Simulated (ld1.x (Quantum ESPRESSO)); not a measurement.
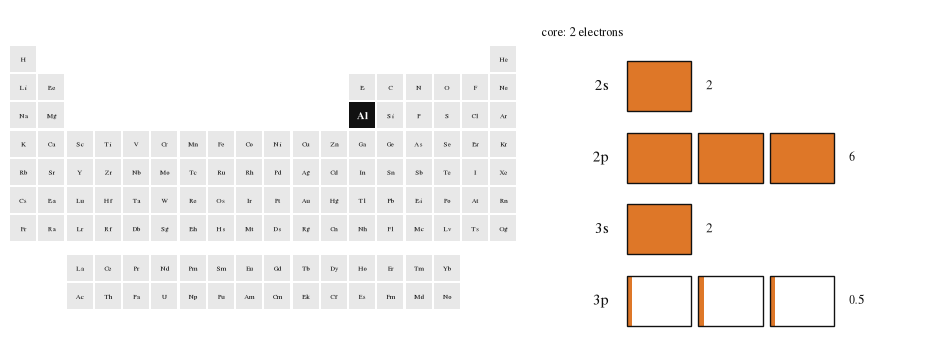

Left, the place of aluminium in the periodic table; right, the valence shells of the reference configuration: a box for each of the 2l + 1 orbitals, shaded by the share of the shell that is filled, with the electron count at the right.

# Al: pseudopotential generation (part 1 of 2)

Aluminium (Al, Z = 13), core [He], reference valence 2s2 2p6 3s2 3p0.5 (an ion of charge +0.5), valence charge 11. Computed at this level: PAW potential, PBE, scalar-relativistic, made with ld1.x (Quantum ESPRESSO) 7.5.

Input:
```
 &input
   title='Al', zed=13., rel=1, dft='PBE', iswitch=3,
   config='[Ne] 3s2 3p0.5 3d-2',
   nld=3, rlderiv=1.50, eminld=-10.0, emaxld=5.0, deld=0.04
 /
 &inputp
   pseudotype=3, lpaw=.true., tm=.true., lloc=-1, rcloc=0.95,
   nlcc=.true., new_core_ps=.true., rcore=0.55,
   which_augfun='PSQ', rmatch_augfun=0.90,
   file_pseudopw='Al.UPF', file_wfcaegen='ae.wfc', file_wfcncgen='nc.wfc', file_beta='beta', file_chi='chi', file_wfcusgen='us.wfc'
 /
6
2S  1  0   2.00   0.00  0.90  1.05  0.0
3S  2  0   2.00   0.00  0.90  1.05  0.0
2P  2  1   6.00   0.00  1.05  1.35  0.0
3P  3  1   0.50   0.00  1.05  1.35  0.0
3D  3  2  -2.00   0.25  0.90  1.10  0.0
3D  3  2  -2.00   2.75  0.90  1.10  0.0
 &test
   configts(1)='2s2 2p6 3s2 3p0.5'
 /
```

Input of the test run:
```
 &input
   title='Al', zed=13., rel=1, dft='PBE', iswitch=2,
   config='[Ne] 3s2 3p0.5 3d-2'
 /
 &test
   file_pseudo='Al.UPF', nconf=8,
   configts(1)='2s2 2p6 3s2 3p0.5',
   configts(2)='2s2 2p6 3s2 3p1',
   configts(3)='2s2 2p6 3s2 3p0',
   configts(4)='2s2 2p6 3s1 3p0',
   configts(5)='2s2 2p6 3s0 3p0',
   configts(6)='2s2 2p6 3s0 3p3',
   configts(7)='2s2 2p6 3s2 3p1.3',
   configts(8)='2s2 2p5 3s2 3p1'
 /
```

Hardware: 1 CPU thread, shared host.

Run as:
```bash
ld1.x < Al.in > Al.out
```

The program's output:
```
     Program LD1 v.7.5
     --------------------------- All-electron run ----------------------------

     Al
     scalar relativistic calculation

     atomic number is 13.00
     dft =PBE   lsd =0 sic =0 latt =0  beta=0.20 tr2=1.0E-14
     Exchange-correlation= PBE
                           (   1   4   3   4   0   0   0)
     mesh =1135 r(mesh) = 100.48924 a.u. xmin = -7.00 dx = 0.01250
     1 Ry =  13.60569312 eV, c = 137.03599908

     n l     nl                  e(Ry)          e(Ha)          e(eV)
     1 0     1S 1( 2.00)      -111.3530       -55.6765     -1515.0342
     2 0     2S 1( 2.00)        -8.2321        -4.1161      -112.0035
     2 1     2P 1( 6.00)        -5.4011        -2.7006       -73.4860
     3 0     3S 1( 2.00)        -0.8154        -0.4077       -11.0939
     3 1     3P 1( 0.50)        -0.4190        -0.2095        -5.7011

     final scf error:  7.1E-15 reached in  26 iterations

     Etot =    -485.217152 Ry,    -242.608576 Ha,   -6601.715673 eV

     Ekin =     486.114688 Ry,     243.057344 Ha,    6613.927266 eV
     Encl =   -1157.081677 Ry,    -578.540839 Ha,  -15742.898219 eV
     Eh   =     222.440053 Ry,     111.220026 Ha,    3026.451099 eV
     Exc  =     -36.690216 Ry,     -18.345108 Ha,    -499.195819 eV

     normalization and overlap integrals

     s(1S/1S) =  1.000000  <r> =   0.1202  <r2> =    0.0195  r(max) =   0.0779
     s(2S/2S) =  1.000000  <r> =   0.6260  <r2> =    0.4700  r(max) =   0.4954
     s(2P/2P) =  1.000000  <r> =   0.6033  <r2> =    0.4629  r(max) =   0.4264
     s(3S/3S) =  1.000000  <r> =   2.4608  <r2> =    7.0252  r(max) =   2.0597
     s(3P/3P) =  1.000000  <r> =   3.1340  <r2> =   11.6123  r(max) =   2.5157

     ------------------------ End of All-electron run ------------------------

     --------------------- Generating PAW atomic setup --------------------

      Generating local potential from pseudized AE potential:
      Matching radius rcloc =   0.9500

      Local pseudo, rcloc= 0.961 Estimated cut-off energy=    25.80 Ry

      Computing core charge for nlcc:

       r > 0.55 : true rho core
      Core charge pseudized with two Bessel functions
      Integrated core pseudo-charge :   0.04
      Wfc-us  2S rcutus= 1.062  Estimated cut-off energy=    46.67 Ry
      Wfc-us  3S rcutus= 1.062  Estimated cut-off energy=    97.20 Ry
      Wfc-us  2P rcutus= 1.363  Estimated cut-off energy=    45.78 Ry
      Wfc-us  3P rcutus= 1.363  Estimated cut-off energy=    89.09 Ry
      Wfc-us  3D rcutus= 1.089  Estimated cut-off energy=    87.71 Ry
      Wfc-us  3D rcutus= 1.089  Estimated cut-off energy=    90.68 Ry

     Required augmentation: PSQ   radius:    0.900000

     Q pseudized with Bessel functions
     Expected ecutrho=     481.7433 due to l1=  2   l2=  2

     Estimated PAW energy = -178.253132 Ryd

     The PAW screened D coefficients
    -0.37258     1.03681     0.00000     0.00000     0.00000     0.00000
     1.03681     0.21465     0.00000     0.00000     0.00000     0.00000
     0.00000     0.00000    -5.07283    -0.39559     0.00000     0.00000
     0.00000     0.00000    -0.39559    -1.73310     0.00000     0.00000
     0.00000     0.00000     0.00000     0.00000    -0.09213    -0.10520
     0.00000     0.00000     0.00000     0.00000    -0.10520    -0.11442

     The PAW descreened D coefficients (US)
     0.31084    -0.73805     0.00000     0.00000     0.00000     0.00000
    -0.73805    -1.12077     0.00000     0.00000     0.00000     0.00000
     0.00000     0.00000     5.51899    -0.47697     0.00000     0.00000
     0.00000     0.00000    -0.47697    -2.93442     0.00000     0.00000
     0.00000     0.00000     0.00000     0.00000    -0.04038    -0.03392
     0.00000     0.00000     0.00000     0.00000    -0.03392    -0.01896

     ------------------- End of pseudopotential generation -------------------

     --------------------------- All-electron run ----------------------------

     Al
     scalar relativistic calculation

     atomic number is 13.00
     dft = SLA  PW   PBX  PBC   lsd =0 sic =0 latt =0  beta=0.20 tr2=1.0E-14
     Exchange-correlation=  SLA  PW   PBX  PBC
                           (   1   4   3   4   0   0   0)
     mesh =1135 r(mesh) = 100.48924 a.u. xmin = -7.00 dx = 0.01250
     1 Ry =  13.60569312 eV, c = 137.03599908

     n l     nl                  e(Ry)          e(Ha)          e(eV)
     1 0     1S 1( 2.00)      -111.3530       -55.6765     -1515.0342
     2 0     2S 1( 2.00)        -8.2321        -4.1161      -112.0035
     2 1     2P 1( 6.00)        -5.4011        -2.7006       -73.4860
     3 0     3S 1( 2.00)        -0.8154        -0.4077       -11.0939
     3 1     3P 1( 0.50)        -0.4190        -0.2095        -5.7011

     final scf error:  7.1E-15 reached in  26 iterations

     Etot =    -485.217152 Ry,    -242.608576 Ha,   -6601.715673 eV

     Ekin =     486.114688 Ry,     243.057344 Ha,    6613.927266 eV
     Encl =   -1157.081677 Ry,    -578.540839 Ha,  -15742.898219 eV
     Eh   =     222.440053 Ry,     111.220026 Ha,    3026.451099 eV
     Exc  =     -36.690216 Ry,     -18.345108 Ha,    -499.195819 eV

     normalization and overlap integrals

     s(1S/1S) =  1.000000  <r> =   0.1202  <r2> =    0.0195  r(max) =   0.0779
     s(2S/2S) =  1.000000  <r> =   0.6260  <r2> =    0.4700  r(max) =   0.4954
     s(2P/2P) =  1.000000  <r> =   0.6033  <r2> =    0.4629  r(max) =   0.4264
     s(3S/3S) =  1.000000  <r> =   2.4608  <r2> =    7.0252  r(max) =   2.0597
     s(3P/3P) =  1.000000  <r> =   3.1340  <r2> =   11.6123  r(max) =   2.5157

     ------------------------ End of All-electron run ------------------------

     Computing logarithmic derivative in   1.49753
     Computing logarithmic derivative in   1.49753
     Computing the partial wave expansion
     R is outside the sphere for l=    0 j= 0.00
     R is outside the sphere for l=    0 j= 0.00
     R is outside the sphere for l=    1 j= 0.00
     R is outside the sphere for l=    1 j= 0.00
     R is outside the sphere for l=    2 j= 0.00
     R is outside the sphere for l=    2 j= 0.00

     ---------------------- Testing the pseudopotential ----------------------

     Al
     scalar relativistic calculation

     atomic number is 13.00   valence charge is 11.00
     dft = SLA  PW   PBX  PBC   lsd =0 sic =0 latt =0  beta=0.20 tr2=1.0E-14
     mesh =1135 r(mesh) = 100.48924 xmin = -7.00 dx = 0.01250

     n l     nl             e AE (Ry)        e PS (Ry)    De AE-PS (Ry)
     1 0     2S   1( 2.00)       -8.23211       -8.23202       -0.00009
     2 1     2P   1( 6.00)       -5.40112       -5.40103       -0.00009
     2 0     3S   1( 2.00)       -0.81538       -0.81537       -0.00002
     3 1     3P   1( 0.50)       -0.41902       -0.41902       -0.00000

     eps = 4.9E-15  iter =  8

     Etot =    -485.217152 Ry,    -242.608576 Ha,   -6601.715673 eV
     Etotps =  -178.253089 Ry,     -89.126545 Ha,   -2425.256832 eV

     Ekin =     167.536212 Ry,      83.768106 Ha,    2279.446287 eV
     Encl =    -426.530360 Ry,    -213.265180 Ha,   -5803.241186 eV
     Ehrt =     117.431445 Ry,      58.715723 Ha,    1597.736208 eV
     Ecxc =     -36.690387 Ry,     -18.345193 Ha,    -499.198141 eV
     (Ecc =      -0.036988 Ry,      -0.018494 Ha,      -0.503244 eV)

     ---------------------- End of pseudopotential test ----------------------
```

Output of the test run (extracts):
```
     ---------------------- Testing the pseudopotential ----------------------

     Al
     scalar relativistic calculation

     atomic number is 13.00   valence charge is 11.00
     dft =SLA  PW   PBX  PBC   lsd =0 sic =0 latt =0  beta=0.20 tr2=1.0E-14
     mesh =1135 r(mesh) = 100.48924 xmin = -7.00 dx = 0.01250

     n l     nl             e AE (Ry)        e PS (Ry)    De AE-PS (Ry)
     1 0     2S   1( 2.00)       -8.23211       -8.23202       -0.00009
     2 1     2P   1( 6.00)       -5.40112       -5.40103       -0.00009
     2 0     3S   1( 2.00)       -0.81538       -0.81537       -0.00002
     3 1     3P   1( 0.50)       -0.41902       -0.41902       -0.00000

     eps = 4.9E-15  iter =  8

     Etot =    -485.217152 Ry,    -242.608576 Ha,   -6601.715673 eV
     Etotps =  -178.253089 Ry,     -89.126545 Ha,   -2425.256832 eV

     Ekin =     167.536212 Ry,      83.768106 Ha,    2279.446286 eV
     Encl =    -426.530360 Ry,    -213.265180 Ha,   -5803.241185 eV
     Ehrt =     117.431445 Ry,      58.715723 Ha,    1597.736208 eV
     Ecxc =     -36.690387 Ry,     -18.345193 Ha,    -499.198141 eV
     (Ecc =      -0.036988 Ry,      -0.018494 Ha,      -0.503244 eV)

     ---------------------- End of pseudopotential test ----------------------

     ---------------------- Testing the pseudopotential ----------------------

     Al
     scalar relativistic calculation

     atomic number is 13.00   valence charge is 11.00
     dft =SLA  PW   PBX  PBC   lsd =0 sic =0 latt =0  beta=0.20 tr2=1.0E-14
     mesh =1135 r(mesh) = 100.48924 xmin = -7.00 dx = 0.01250

     n l     nl             e AE (Ry)        e PS (Ry)    De AE-PS (Ry)
     1 0     2S   1( 2.00)       -7.94999       -7.96358        0.01359  !
     2 1     2P   1( 6.00)       -5.11868       -5.13680        0.01813  !
     2 0     3S   1( 2.00)       -0.56982       -0.57161        0.00179
     3 1     3P   1( 1.00)       -0.19934       -0.19794       -0.00140

     eps = 9.3E-15  iter = 14

     Etot =    -485.370441 Ry,    -242.685221 Ha,   -6603.801276 eV
     Etotps =  -178.405891 Ry,     -89.202946 Ha,   -2427.335805 eV
     dEtot_ae =      -0.153289 Ry
     dEtot_ps =      -0.152802 Ry,   Delta E=      -0.000487 Ry

     Ekin =     165.808952 Ry,      82.904476 Ha,    2255.945720 eV
     Encl =    -427.658305 Ry,    -213.829153 Ha,   -5818.587660 eV
     Ehrt =     120.253090 Ry,      60.126545 Ha,    1636.126636 eV
     Ecxc =     -36.809628 Ry,     -18.404814 Ha,    -500.820501 eV
     (Ecc =      -0.036988 Ry,      -0.018494 Ha,      -0.503244 eV)

     ---------------------- End of pseudopotential test ----------------------

     ---------------------- Testing the pseudopotential ----------------------

     Al
     scalar relativistic calculation

     atomic number is 13.00   valence charge is 11.00
     dft =SLA  PW   PBX  PBC   lsd =0 sic =0 latt =0  beta=0.20 tr2=1.0E-14
     mesh =1135 r(mesh) = 100.48924 xmin = -7.00 dx = 0.01250

     n l     nl             e AE (Ry)        e PS (Ry)    De AE-PS (Ry)
     1 0     2S   1( 2.00)       -8.56277       -8.54409       -0.01868  !
     2 1     2P   1( 6.00)       -5.73230       -5.70507       -0.02722  !
     2 0     3S   1( 2.00)       -1.08854       -1.08803       -0.00051
     3 1     3P   1( 0.00)       -0.66543       -0.67555        0.01012  !

     eps = 9.3E-15  iter = 16

     Etot =    -484.946999 Ry,    -242.473499 Ha,   -6598.040044 eV
     Etotps =  -177.981045 Ry,     -88.990522 Ha,   -2421.555479 eV
     dEtot_ae =       0.270154 Ry
     dEtot_ps =       0.272044 Ry,   Delta E=      -0.001891 Ry

     Ekin =     171.265645 Ry,      85.632823 Ha,    2330.187815 eV
     Encl =    -426.973725 Ry,    -213.486863 Ha,   -5809.273479 eV
     Ehrt =     114.321518 Ry,      57.160759 Ha,    1555.423492 eV
     Ecxc =     -36.594483 Ry,     -18.297242 Ha,    -497.893306 eV
     (Ecc =      -0.036988 Ry,      -0.018494 Ha,      -0.503244 eV)

     ---------------------- End of pseudopotential test ----------------------

     ---------------------- Testing the pseudopotential ----------------------

     Al
     scalar relativistic calculation

     atomic number is 13.00   valence charge is 11.00
     dft =SLA  PW   PBX  PBC   lsd =0 sic =0 latt =0  beta=0.20 tr2=1.0E-14
     mesh =1135 r(mesh) = 100.48924 xmin = -7.00 dx = 0.01250

     n l     nl             e AE (Ry)        e PS (Ry)    De AE-PS (Ry)
     1 0     2S   1( 2.00)       -9.46422       -9.44790       -0.01633  !
     2 1     2P   1( 6.00)       -6.63407       -6.61046       -0.02361  !
     2 0     3S   1( 1.00)       -1.74543       -1.74472       -0.00071
     3 1     3P   1( 0.00)       -1.26440       -1.27739        0.01299  !

     eps = 8.8E-16  iter = 12

     Etot =    -483.533964 Ry,    -241.766982 Ha,   -6578.814726 eV
     Etotps =  -176.568601 Ry,     -88.284300 Ha,   -2402.338198 eV
     dEtot_ae =       1.683189 Ry
     dEtot_ps =       1.684489 Ry,   Delta E=      -0.001300 Ry

     Ekin =     169.236894 Ry,      84.618447 Ha,    2302.585250 eV
     Encl =    -415.704771 Ry,    -207.852385 Ha,   -5655.951539 eV
     Ehrt =     105.941870 Ry,      52.970935 Ha,    1441.412568 eV
     Ecxc =     -36.042594 Ry,     -18.021297 Ha,    -490.384477 eV
     (Ecc =      -0.036988 Ry,      -0.018494 Ha,      -0.503244 eV)

     ---------------------- End of pseudopotential test ----------------------

     ---------------------- Testing the pseudopotential ----------------------

     Al
     scalar relativistic calculation

     atomic number is 13.00   valence charge is 11.00
     dft =SLA  PW   PBX  PBC   lsd =0 sic =0 latt =0  beta=0.20 tr2=1.0E-14
     mesh =1135 r(mesh) = 100.48924 xmin = -7.00 dx = 0.01250

     n l     nl             e AE (Ry)        e PS (Ry)    De AE-PS (Ry)
     1 0     2S   1( 2.00)      -10.48406      -10.47327       -0.01079  !
     2 1     2P   1( 6.00)       -7.65394       -7.63812       -0.01582  !
     2 0     3S   1( 0.00)       -2.40341       -2.40315       -0.00027
     3 1     3P   1( 0.00)       -1.85342       -1.86901        0.01559  !

     eps = 4.9E-15  iter = 12

     Etot =    -481.443415 Ry,    -240.721707 Ha,   -6550.371360 eV
     Etotps =  -174.478652 Ry,     -87.239326 Ha,   -2373.903001 eV
     dEtot_ae =       3.773737 Ry
     dEtot_ps =       3.774437 Ry,   Delta E=      -0.000700 Ry

     Ekin =     166.049933 Ry,      83.024966 Ha,    2259.224427 eV
     Encl =    -402.279829 Ry,    -201.139915 Ha,   -5473.295904 eV
     Ehrt =      97.244806 Ry,      48.622403 Ha,    1323.082985 eV
     Ecxc =     -35.493562 Ry,     -17.746781 Ha,    -482.914508 eV
     (Ecc =      -0.036988 Ry,      -0.018494 Ha,      -0.503244 eV)

     ---------------------- End of pseudopotential test ----------------------
```

(Continued in part 2.) Outcome of the run: generated, but the overlap operator is not positive, so unusable.

Timing: the calculation behind this took 1.8 s on one thread (processor not recorded).
